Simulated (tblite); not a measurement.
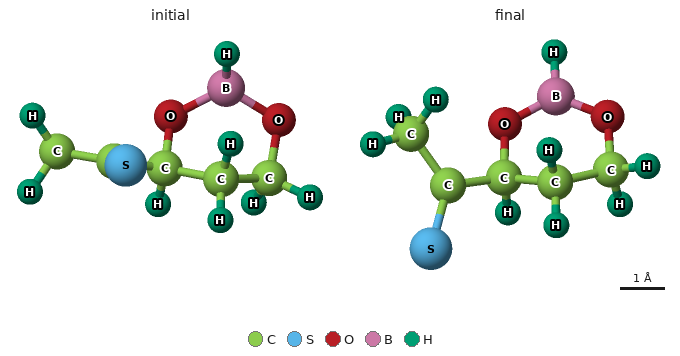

The structure of C5H9BO2S before (left) and after (right) a relaxation, at one scale.

A ball-and-stick model, seen at a tilt.

These are results of GFN2-xTB geometry optimisation, gas phase (tblite 0.8.0), not measurements. 

Q: Summarise the run.

A: The largest move after the best rigid fit is that of an H atom, 2.51 Å. Largest moves by element: H 2.51 Å, S 2.37 Å, B 0.72 Å, C 0.72 Å, O 0.28 Å. Among the contacts that change: C–S 2.727 → 3.278 Å, B–C 2.381 → 2.722 Å, C–S 1.438 → 1.623 Å, B–O 1.479 → 1.355 Å. Among the angles between lasting bonds that change: C–O–B 107.4° → 119.8°, C–O–B 111.0° → 120.1°, O–B–O 116.7° → 124.3°. Groups turn about C–C by about 75°, B–O by about 75°, B–O by about 55°. The energy falls by 297.8 kJ/mol in 175 geometry steps. The run took 2.2 s on 1 thread of Arm Neoverse N1 (shared host).
